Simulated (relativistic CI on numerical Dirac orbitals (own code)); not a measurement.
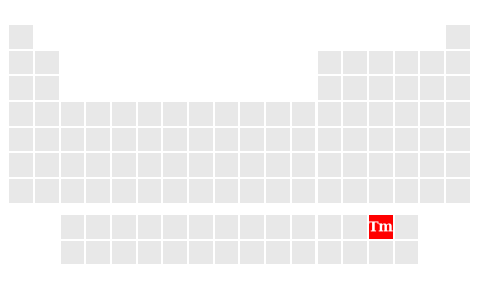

*The place of thulium in the periodic table.*

# Relativistic CI calculation, with input and output: Tm³⁺

System: Tm³⁺.
Method: Dirac-Coulomb-Breit CI, KLI orbitals optimised for each configuration, model QED (radiative potential, 1s self-energy scaled to tabulated hydrogen-like ionisation energies), numerical settings as typed (relativistic CI on numerical Dirac orbitals, in-house).

### Input file
```
atom Tm  Z=69  charge=3  electrons=66
nucleus A=169  rms_radius_fm=5.2256
hamiltonian dirac-coulomb  breit=on  qed=on  c_scale=1
orbitals kli  potential=per-configuration
slater_scale 1
correlation none
mixing on
grid step=0.0125 r_max=45.43
scf mixing=0.4 start=bare max_iterations=20 tolerance=2e-08 node_fill=0.05
configurations
  [Xe] 4f12
  [Xe] 4f11 6s
  [Xe] 4f11 6p
end
```

Hardware: 1 CPU thread, shared host.

Launched within a batch (the task file carries these settings):
```bash
python <driver script> task.json out
```

The program writes its results to a structured record and prints no log; tables and figures of this report are taken from that record.

### What the run reported

```tsv
quantity	value
outcome	not converged
```

### What went wrong

The run did not meet its convergence test, so its last values are not results. Caveats: SCF of 1s2 2s2 2p6 3s2 3p6 3d10 4s2 4p6 4d10 4f12 5s2 5p6 did not converge.
